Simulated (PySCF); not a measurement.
# Geometry relaxation of C₃H₆BNSi (part 1 of 2)

The run: geometry relaxation of C₃H₆BNSi. Method and program: PBE0-D3(BJ)/def2-SVP geometry optimisation, gas phase (PySCF 2.14.0).

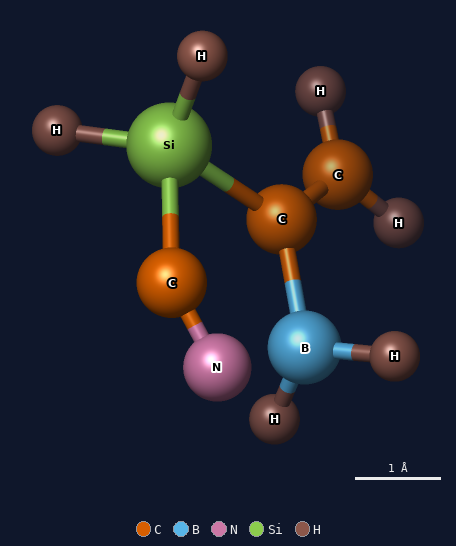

Figure 1. The starting structure (ball-and-stick view, seen at a tilt). Bond lengths as drawn: B–C 1.65 Å, B–H 1.15 to 1.20 Å, C–C 1.36 Å, C–H 1.05 to 1.08 Å, C–N 1.14 Å, C–Si 1.88 to 1.89 Å and H–Si 1.45 to 1.46 Å.

**Input**
```
{"job": {"xc": "PBE0", "basis": "def2-SVP", "d3": "d3bj", "grid": 1, "shake": 0.01, "kind": "geom"}, "charge": 0, "multiplicity": 1}
C      0.434030    -1.761170    -2.618450
C     -0.183160    -0.630920    -2.189210
B     -1.475590    -0.630400    -1.170610
N     -1.899960     1.044440    -0.840260
C     -1.127310     1.541010    -1.514390
Si     0.313340     1.133460    -2.648380
H      1.266000    -1.746680    -3.299960
H      0.077890    -2.701880    -2.311510
H     -2.452110    -1.022400    -1.630130
H     -1.186420    -0.973310    -0.058410
H      1.521770     1.706120    -2.064130
H      0.008370     1.640930    -3.972290
```

The first line tells a small driver script what to run in PySCF; the rest is the geometry in Å.

Hardware: 1 CPU thread, shared host.

Run as:
```bash
OMP_NUM_THREADS=1 python <driver script> task.json out
```

**Output**
```
step   0  E = -486.32932662  max force = 0.052555
step   1  E = -486.34210719  max force = 0.012188
step   2  E = -486.34277438  max force = 0.008933
step   3  E = -486.34327785  max force = 0.007701
step   4  E = -486.34403839  max force = 0.009427
step   5  E = -486.34238465  max force = 0.040020
step   6  E = -486.35032741  max force = 0.009380
step   7  E = -486.35244284  max force = 0.006969
step   8  E = -486.35542937  max force = 0.010697
step   9  E = -486.35660148  max force = 0.004499
step  10  E = -486.35718494  max force = 0.002945
step  11  E = -486.35744161  max force = 0.003179
step  12  E = -486.35757953  max force = 0.001838
step  13  E = -486.35762833  max force = 0.000720
step  14  E = -486.35767593  max force = 0.001158
step  15  E = -486.35785900  max force = 0.003865
step  16  E = -486.35833224  max force = 0.010233
step  17  E = -486.35825516  max force = 0.023624
step  18  E = -486.35926117  max force = 0.012442
step  19  E = -486.36024569  max force = 0.009615
step  20  E = -486.36375800  max force = 0.004639
step  21  E = -486.36425093  max force = 0.005300
step  22  E = -486.36483848  max force = 0.004749
step  23  E = -486.36512653  max force = 0.001244
step  24  E = -486.36523276  max force = 0.000934
step  25  E = -486.36529993  max force = 0.001430
step  26  E = -486.36534437  max force = 0.000813
step  27  E = -486.36541338  max force = 0.001137
step  28  E = -486.36551945  max force = 0.000765
step  29  E = -486.36559562  max force = 0.001230
step  30  E = -486.36565642  max force = 0.001372
step  31  E = -486.36570674  max force = 0.001056
step  32  E = -486.36572920  max force = 0.000518
step  33  E = -486.36573566  max force = 0.000306
optimisation converged
```

**Trajectory as extended XYZ (Å, eV, eV/Å), 34 frames, from step=0 to step=33**
```
12
Properties=species:S:1:pos:R:3:forces:R:3 step=0 energy=-13233.69504
C     0.4340   -1.7612   -2.6185   -0.4558   2.5049   0.0998
C    -0.1832   -0.6309   -2.1892    0.4691  -0.6358  -0.3615
B    -1.4756   -0.6304   -1.1706    1.7875   0.1215   0.2431
N    -1.9000    1.0444   -0.8403   -2.7025  -0.9234   2.2102
C    -1.1273    1.5410   -1.5144    2.1902   1.9545  -1.8867
Si    0.3133    1.1335   -2.6484   -0.3503  -1.0968   0.5047
H     1.2660   -1.7467   -3.3000    0.6203  -0.0782  -0.4215
H     0.0779   -2.7019   -2.3115   -0.5434  -1.6418   0.5230
H    -2.4521   -1.0224   -1.6301   -1.4897  -0.6121  -0.6821
H    -1.1864   -0.9733   -0.0584    0.0328  -0.1951   0.3467
H     1.5218    1.7061   -2.0641    0.4927   0.2823   0.1164
H     0.0084    1.6409   -3.9723   -0.0509   0.3199  -0.6920
12
Properties=species:S:1:pos:R:3:forces:R:3 step=1 energy=-13234.04282
C     0.5033   -1.7149   -2.7318   -0.1696  -0.4174   0.1320
C    -0.1359   -0.6572   -2.2163    0.2309   0.4606  -0.2235
B    -1.3559   -0.7630   -1.1931   -0.2795  -0.6268  -0.0830
N    -2.0503    1.1191   -0.6987   -0.1402   0.3272   0.0655
C    -1.2413    1.5589   -1.4138    0.1736  -0.1389  -0.0719
Si    0.2116    1.1428   -2.5659   -0.0751  -0.0587   0.0303
H     1.3413   -1.6572   -3.4374   -0.0404   0.0448   0.0349
H     0.1829   -2.7366   -2.4468    0.1825   0.2525  -0.1417
H    -2.4221   -1.1339   -1.6490    0.1065   0.1413   0.0553
H    -1.0936   -1.0541   -0.0541    0.0346   0.0699   0.1592
H     1.4421    1.7703   -2.0061   -0.0268  -0.0160   0.0010
H    -0.0822    1.7018   -3.9170    0.0035  -0.0385   0.0420
12
Properties=species:S:1:pos:R:3:forces:R:3 step=2 energy=-13234.06097
C     0.5012   -1.7193   -2.7335    0.0358   0.1054  -0.0260
C    -0.1405   -0.6621   -2.2165   -0.1226   0.0433   0.0897
B    -1.3705   -0.7736   -1.1835    0.0723  -0.4594  -0.0896
N    -2.0490    1.1370   -0.7032   -0.1002   0.3627   0.0367
C    -1.2305    1.5560   -1.4204    0.0438  -0.1107   0.0158
Si    0.2137    1.1274   -2.5681   -0.0488   0.0197   0.0341
H     1.3336   -1.6007   -3.4360    0.0322  -0.1453  -0.0257
H     0.2215   -2.7507   -2.4744    0.0345   0.0773  -0.0316
H    -2.4408   -1.1207   -1.6339    0.0290   0.0659   0.0071
H    -1.1101   -1.0426   -0.0325    0.0156   0.0592  -0.0010
H     1.4468    1.7455   -2.0080    0.0055  -0.0042  -0.0020
H    -0.0758    1.6798   -3.9197    0.0028  -0.0139  -0.0076
12
Properties=species:S:1:pos:R:3:forces:R:3 step=3 energy=-13234.07467
C     0.5086   -1.7105   -2.7434   -0.0114   0.2134   0.0243
C    -0.1437   -0.6609   -2.2187   -0.1294  -0.2327   0.0995
B    -1.3790   -0.7902   -1.1783    0.3960  -0.2979  -0.1057
N    -2.0539    1.1619   -0.7041   -0.0854   0.3730   0.0340
C    -1.2249    1.5584   -1.4216   -0.0730  -0.0570   0.0846
Si    0.2092    1.1220   -2.5659    0.0177   0.1018   0.0146
H     1.3430   -1.6214   -3.4475    0.0261   0.0714  -0.0278
H     0.2388   -2.7357   -2.4859   -0.0934  -0.2232   0.0734
H    -2.4527   -1.1113   -1.6238   -0.0634  -0.0068  -0.0332
H    -1.1168   -1.0319   -0.0177   -0.0096   0.0338  -0.1146
H     1.4471    1.7268   -2.0046    0.0244   0.0138  -0.0093
H    -0.0759    1.6688   -3.9185    0.0015   0.0102  -0.0399
12
Properties=species:S:1:pos:R:3:forces:R:3 step=4 energy=-13234.09537
C     0.5067   -1.7119   -2.7446    0.0723   0.2141  -0.0560
C    -0.1502   -0.6675   -2.2166   -0.1294  -0.2731   0.1081
B    -1.3797   -0.8107   -1.1773    0.4847  -0.1900  -0.1381
N    -2.0593    1.2026   -0.7034   -0.1114   0.3693   0.0670
C    -1.2186    1.5700   -1.4213   -0.1008  -0.0192   0.0839
Si    0.2060    1.1160   -2.5621    0.0341   0.0840   0.0084
H     1.3409   -1.6149   -3.4496    0.0058   0.0821  -0.0073
H     0.2486   -2.7414   -2.4972   -0.1274  -0.2505   0.1020
H    -2.4591   -1.1063   -1.6187   -0.1144  -0.0382  -0.0293
H    -1.1140   -1.0235   -0.0135   -0.0363   0.0038  -0.0901
H     1.4518    1.7101   -2.0057    0.0207   0.0067  -0.0160
H    -0.0732    1.6536   -3.9199    0.0021   0.0111  -0.0325
12
Properties=species:S:1:pos:R:3:forces:R:3 step=5 energy=-13234.05037
C     0.4897   -1.7322   -2.7746    0.8453   0.3028  -0.8361
C    -0.2517   -0.7930   -2.1714    0.0778  -1.1604  -0.1755
B    -1.3729   -1.1066   -1.1493    0.6579   2.0579  -0.2840
N    -2.0857    1.8719   -0.7393   -0.9441   0.4698   0.7495
C    -1.1662    1.7701   -1.4241    0.3445   0.2243  -0.2850
Si    0.1161    1.0159   -2.4800    0.5873  -0.6871  -0.3367
H     1.3069   -1.4887   -3.4794   -0.1661   0.1141   0.1509
H     0.3914   -2.8112   -2.6672   -0.3444  -0.2414   0.3224
H    -2.4914   -1.0285   -1.5144   -0.8132  -0.7148  -0.0517
H    -1.0623   -0.8656   -0.0241   -0.1312  -0.6807   0.6713
H     1.4940    1.3243   -2.0036   -0.0856   0.2365   0.0026
H    -0.0682    1.4197   -3.9024   -0.0283   0.0789   0.0725
12
Properties=species:S:1:pos:R:3:forces:R:3 step=6 energy=-13234.26650
C     0.5006   -1.7385   -2.7707    0.3494  -0.0612  -0.3501
C    -0.2021   -0.7547   -2.1930    0.0967  -0.0995   0.0785
B    -1.3827   -0.9452   -1.1662    0.4824   0.1429  -0.2012
N    -2.0799    1.6067   -0.7010   -0.1165   0.3752   0.1218
C    -1.1699    1.6953   -1.4169   -0.1660  -0.0305   0.0211
Si    0.1871    1.0447   -2.5170   -0.0674   0.0301  -0.0308
H     1.3289   -1.5552   -3.4743   -0.1095   0.0682   0.1183
H     0.3145   -2.8028   -2.6000   -0.1717  -0.0842   0.1204
H    -2.5045   -1.0891   -1.5602   -0.2152  -0.1161  -0.0103
H    -1.1110   -0.9899    0.0053   -0.0942  -0.0958   0.1201
H     1.4753    1.6068   -2.0211    0.0203  -0.1395  -0.0006
H    -0.0565    1.4978   -3.9148   -0.0082   0.0104   0.0129
12
Properties=species:S:1:pos:R:3:forces:R:3 step=7 energy=-13234.32406
C     0.5109   -1.7350   -2.7824    0.2525  -0.0281  -0.2808
C    -0.2107   -0.7750   -2.1862   -0.0482  -0.1365   0.0059
B    -1.3743   -0.9678   -1.1558    0.3584   0.0613  -0.1513
N    -2.1001    1.7479   -0.7188   -0.0495   0.3503   0.0789
C    -1.1779    1.7438   -1.4242   -0.1130  -0.0670   0.0138
Si    0.1570    1.0292   -2.5116    0.0999  -0.1155   0.0196
H     1.3319   -1.5182   -3.4833   -0.0971   0.0426   0.0754
H     0.3430   -2.8058   -2.6282   -0.1126  -0.0476   0.1248
H    -2.5064   -1.1075   -1.5297   -0.1611  -0.0838  -0.0105
H    -1.1047   -0.9764    0.0187   -0.0755  -0.0715   0.0918
H     1.4925    1.4621   -2.0130   -0.0456   0.0784  -0.0163
H    -0.0614    1.4788   -3.9154   -0.0081   0.0175   0.0486
12
Properties=species:S:1:pos:R:3:forces:R:3 step=8 energy=-13234.40533
C     0.5113   -1.7641   -2.8276    0.0233   0.0217  -0.0856
C    -0.2541   -0.8863   -2.1577    0.3796  -0.2503  -0.3791
B    -1.3603   -1.0981   -1.1346   -0.4326   0.5501   0.4176
N    -2.0307    2.2898   -0.8112    0.0672   0.1780  -0.0192
C    -1.1482    1.8978   -1.4544   -0.0870  -0.1661   0.0944
Si    0.1053    0.9397   -2.4415    0.1196  -0.0817  -0.1454
H     1.3022   -1.4508   -3.5213   -0.0160  -0.0009  -0.0026
H     0.3983   -2.8515   -2.7257   -0.0341   0.0787   0.0544
H    -2.5282   -1.1346   -1.4434    0.0103  -0.2415  -0.0759
H    -1.0992   -0.9728    0.0393    0.0181  -0.2256   0.0736
H     1.4804    1.2787   -1.9845   -0.0464   0.1260   0.0571
H    -0.0772    1.3281   -3.8674   -0.0020   0.0116   0.0106
12
Properties=species:S:1:pos:R:3:forces:R:3 step=9 energy=-13234.43723
C     0.5121   -1.7722   -2.8315   -0.0673  -0.0563   0.0139
C    -0.2409   -0.8854   -2.1611    0.0831  -0.0044  -0.0288
B    -1.3676   -1.0802   -1.1280   -0.1099   0.2314   0.1198
N    -2.0150    2.2884   -0.8034    0.0640   0.1595  -0.0121
C    -1.1399    1.8904   -1.4532   -0.0895  -0.1927   0.0345
Si    0.1195    0.9408   -2.4498    0.0174   0.0304  -0.0804
H     1.3030   -1.4736   -3.5297    0.0050  -0.0012  -0.0171
H     0.3771   -2.8550   -2.7147    0.0136   0.0445   0.0012
H    -2.5310   -1.1481   -1.4541    0.0554  -0.1199  -0.0621
H    -1.1167   -1.0072    0.0540    0.0282  -0.1069  -0.0090
H     1.4729    1.3479   -1.9843   -0.0040   0.0106   0.0352
H    -0.0739    1.3302   -3.8741    0.0039   0.0052   0.0051
12
Properties=species:S:1:pos:R:3:forces:R:3 step=10 energy=-13234.45310
C     0.5040   -1.7832   -2.8374   -0.1184  -0.0424   0.0811
C    -0.2382   -0.8961   -2.1561   -0.0239   0.1499   0.0442
B    -1.3637   -1.0844   -1.1170   -0.0568  -0.0432   0.0701
N    -1.9783    2.4011   -0.8324    0.0829   0.0702  -0.0422
C    -1.1357    1.9136   -1.4643   -0.0829  -0.1514   0.0394
Si    0.1151    0.9325   -2.4455    0.0135   0.0633  -0.0607
H     1.2836   -1.4866   -3.5478    0.0261  -0.0097  -0.0249
H     0.3634   -2.8629   -2.7087    0.0419   0.0049  -0.0385
H    -2.5242   -1.1829   -1.4496    0.0682  -0.0223  -0.0471
H    -1.1164   -1.0428    0.0680    0.0327  -0.0091  -0.0386
H     1.4619    1.3486   -1.9680    0.0053  -0.0065   0.0210
H    -0.0717    1.3193   -3.8711    0.0113  -0.0037  -0.0035
12
Properties=species:S:1:pos:R:3:forces:R:3 step=11 energy=-13234.46009
C     0.4897   -1.7907   -2.8370   -0.0842  -0.0071   0.0592
C    -0.2395   -0.8973   -2.1496   -0.0224   0.1635   0.0284
B    -1.3589   -1.0943   -1.1063   -0.0387  -0.1181   0.0491
N    -1.9484    2.4825   -0.8622    0.0464   0.0196  -0.0232
C    -1.1352    1.9274   -1.4762   -0.0408  -0.0862   0.0125
Si    0.1137    0.9306   -2.4436    0.0136   0.0392  -0.0360
H     1.2636   -1.5000   -3.5565    0.0176  -0.0106  -0.0157
H     0.3458   -2.8692   -2.7054    0.0320  -0.0072  -0.0309
H    -2.5149   -1.2124   -1.4456    0.0380   0.0071  -0.0213
H    -1.1083   -1.0657    0.0777    0.0190   0.0247  -0.0268
H     1.4547    1.3526   -1.9537    0.0065  -0.0166   0.0103
H    -0.0626    1.3127   -3.8718    0.0130  -0.0084  -0.0055
12
Properties=species:S:1:pos:R:3:forces:R:3 step=12 energy=-13234.46384
C     0.4739   -1.7914   -2.8355   -0.0225   0.0030   0.0071
C    -0.2428   -0.8908   -2.1444   -0.0473   0.0945   0.0223
B    -1.3547   -1.1051   -1.0943    0.0119  -0.0843   0.0056
N    -1.9313    2.5332   -0.8913   -0.0029  -0.0046   0.0099
C    -1.1386    1.9337   -1.4895    0.0151  -0.0113  -0.0215
Si    0.1147    0.9329   -2.4445    0.0192  -0.0095  -0.0071
H     1.2429   -1.5079   -3.5642    0.0043  -0.0031  -0.0020
H     0.3306   -2.8698   -2.7022    0.0078  -0.0067  -0.0107
H    -2.5070   -1.2407   -1.4357    0.0056   0.0018   0.0013
H    -1.0954   -1.0765    0.0870   -0.0002   0.0249  -0.0045
H     1.4529    1.3477   -1.9399   -0.0022   0.0017   0.0039
H    -0.0455    1.3107   -3.8755    0.0112  -0.0064  -0.0042
12
Properties=species:S:1:pos:R:3:forces:R:3 step=13 energy=-13234.46517
C     0.4627   -1.7895   -2.8356    0.0063   0.0019  -0.0251
C    -0.2464   -0.8844   -2.1421   -0.0182   0.0257   0.0043
B    -1.3512   -1.1117   -1.0871    0.0106  -0.0195   0.0007
N    -1.9284    2.5449   -0.9057   -0.0210  -0.0104   0.0233
C    -1.1394    1.9344   -1.4973    0.0265   0.0296  -0.0370
Si    0.1189    0.9350   -2.4453    0.0110  -0.0170   0.0095
H     1.2305   -1.5102   -3.5678   -0.0033   0.0012   0.0020
H     0.3177   -2.8680   -2.7041   -0.0039  -0.0005   0.0036
H    -2.5024   -1.2577   -1.4261   -0.0071  -0.0175   0.0113
H    -1.0857   -1.0760    0.0923   -0.0077   0.0108   0.0053
H     1.4536    1.3511   -1.9324   -0.0011  -0.0008   0.0035
H    -0.0302    1.3083   -3.8788    0.0079  -0.0035  -0.0014
12
Properties=species:S:1:pos:R:3:forces:R:3 step=14 energy=-13234.46646
C     0.4504   -1.7857   -2.8394    0.0113   0.0012  -0.0409
C    -0.2512   -0.8782   -2.1407   -0.0090  -0.0393  -0.0071
B    -1.3457   -1.1176   -1.0764    0.0174   0.0335  -0.0070
N    -1.9343    2.5523   -0.9274   -0.0310  -0.0138   0.0289
C    -1.1425    1.9370   -1.5101    0.0364   0.0595  -0.0407
Si    0.1240    0.9369   -2.4449    0.0076  -0.0244   0.0230
H     1.2142   -1.5082   -3.5768   -0.0060   0.0041   0.0045
H     0.3051   -2.8644   -2.7091   -0.0100   0.0037   0.0117
H    -2.4971   -1.2824   -1.4057   -0.0077  -0.0331   0.0117
H    -1.0713   -1.0671    0.1002   -0.0097   0.0012   0.0107
H     1.4560    1.3459   -1.9192   -0.0061   0.0108   0.0057
H    -0.0078    1.3075   -3.8807    0.0069  -0.0035  -0.0005
12
Properties=species:S:1:pos:R:3:forces:R:3 step=15 energy=-13234.47144
C     0.4028   -1.7733   -2.8580    0.0111  -0.0059  -0.0857
C    -0.2679   -0.8596   -2.1351    0.0432  -0.1987  -0.0547
B    -1.3199   -1.1363   -1.0361    0.0106   0.1616   0.0039
N    -1.9635    2.5762   -1.0147   -0.0443  -0.0258   0.0334
C    -1.1543    1.9503   -1.5610    0.0470   0.1349  -0.0442
Si    0.1440    0.9422   -2.4382   -0.0094  -0.0224   0.0590
H     1.1499   -1.5011   -3.6148   -0.0092   0.0103   0.0117
H     0.2529   -2.8524   -2.7326   -0.0242   0.0142   0.0299
H    -2.4680   -1.3794   -1.3238   -0.0004  -0.0773   0.0064
H    -1.0151   -1.0274    0.1290   -0.0116  -0.0141   0.0229
H     1.4596    1.3379   -1.8626   -0.0168   0.0289   0.0160
H     0.0792    1.2989   -3.8820    0.0039  -0.0056   0.0012
12
Properties=species:S:1:pos:R:3:forces:R:3 step=16 energy=-13234.48432
C     0.2949   -1.7424   -2.8988   -0.0096  -0.0370  -0.1628
C    -0.3019   -0.8189   -2.1206    0.1067  -0.5262  -0.1626
B    -1.2521   -1.1681   -0.9490    0.0178   0.3874   0.0429
N    -2.0414    2.5983   -1.2175   -0.0064  -0.0672   0.0090
C    -1.1816    1.9720   -1.6805    0.0219   0.3112  -0.0115
Si    0.1869    0.9526   -2.4203   -0.0360   0.0126   0.1308
H     1.0012   -1.4785   -3.6977   -0.0006   0.0207   0.0331
H     0.1316   -2.8216   -2.7856   -0.0634   0.0308   0.0588
H    -2.3697   -1.5854   -1.1353    0.0416  -0.1554  -0.0268
H    -0.8963   -0.9282    0.1815   -0.0183  -0.0372   0.0516
H     1.4582    1.3203   -1.7353   -0.0461   0.0754   0.0366
H     0.2701    1.2759   -3.8708   -0.0076  -0.0150   0.0009
12
Properties=species:S:1:pos:R:3:forces:R:3 step=17 energy=-13234.48222
C     0.0830   -1.6728   -2.9604   -0.0490  -0.1193  -0.2303
C    -0.3588   -0.7446   -2.0818    0.2214  -1.2148  -0.3987
B    -1.1007   -1.2066   -0.8035   -0.0086   0.7653   0.1823
N    -2.1830    2.5578   -1.6109    0.2773  -0.1930  -0.0855
C    -1.2177    1.9837   -1.9117   -0.2325   0.6763   0.0905
Si    0.2602    0.9651   -2.3821   -0.0627   0.1786   0.2470
H     0.7097   -1.4170   -3.8272    0.0306   0.0230   0.0651
H    -0.1224   -2.7490   -2.8765   -0.1460   0.0669   0.1150
H    -2.0820   -1.9079   -0.7935    0.1364  -0.2264  -0.1567
H    -0.7147   -0.7408    0.2443   -0.0128  -0.1097   0.1279
H     1.4289    1.2937   -1.5165   -0.1023   0.1678   0.0467
H     0.5971    1.2145   -3.8102   -0.0519  -0.0147  -0.0034
```

The PBE0-D3(BJ)/def2-SVP geometry optimisation behind this (12 atoms in its input) took 3.7 min (wall time) on one thread of Arm Neoverse V1, with a peak memory of 0.49 GiB. The machine was shared with other jobs, which can slow a run.
